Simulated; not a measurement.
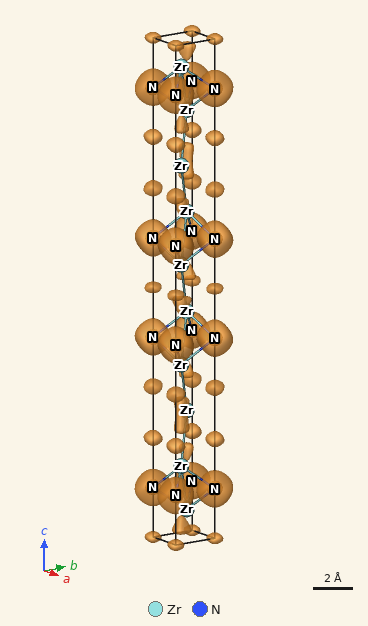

The picture shows: Zr$_{5}$N$_{2}$. Isosurface of the ELF at 0.65 (orange), seen slightly off an axis. Only the valence region is drawn (cores and ρ < 0.01 e/Å³ removed). Sticks mark near contacts.

Space group P6₃/mmc; a generated structure, not necessarily the stable one.

All numbers below come from DFT r2SCAN, scalar-relativistic, plane waves, PAW.

In a PAW calculation such maps are meaningful between the atoms, not at the nuclei.

Where are the electrons localised?

Answer. The surface consists of four regions wrapped around N (the valence shell of each) and 16 pockets between the atoms, centred on no nucleus (multi-centre or interstitial), counted in one cell of 14 atoms. Regions shared between cells count once.

Values along some short contacts:
Zr–N (2.27 Å): the ELF peaks at about 0.80 in the valence shell of N, 0.7 Å from its nucleus, and drops to about 0.15 between the two atoms (no localised pair shows between them). Zr–Zr (3.17 Å): the ELF is about 0.10 at the midpoint: no shared electron pair shows on this line.

Timing: the r2SCAN single point behind this (14 atoms in its input) took 2.8 min on one thread of Intel Xeon 6975P-C (Granite Rapids), with a peak memory of 2.2 GiB. The command was `dft run input.yaml --threads 1 --pin off --max-ram 2560MiB --backend cpu --events-out ev --progress --plain --runs-dir out`. The host was shared, and the program was a development build.
